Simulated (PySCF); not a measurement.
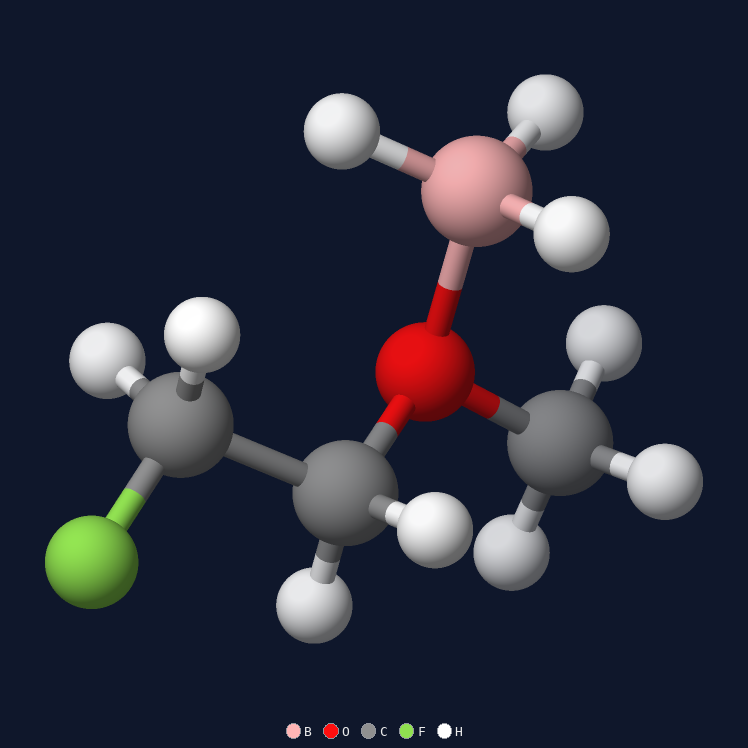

The geometry was computed by an optimisation with PBE0-D3(BJ)/def2-SVP. No frequency run is at hand to confirm it as a minimum. Properties computed with PBE0/def2-SVPD, gas phase (PySCF 2.14.0). Excitations: vertical, linear response.

Question: Give the brightest of the 10 lowest singlets at this level.

Answer: 8.34 eV.

Question: What is the dipole moment?

Answer: 3.64 D.

Question: Estimate the mean static polarisability.

Answer: 62.5 bohr³.

Question: What is the HOMO energy (Kohn–Sham orbital)?

Answer: −8.07 eV.

Cost: the TDDFT PBE0/def2-SVPD run behind this (16 atoms in its input) needed 2.9 min of wall time on one thread (processor not recorded).
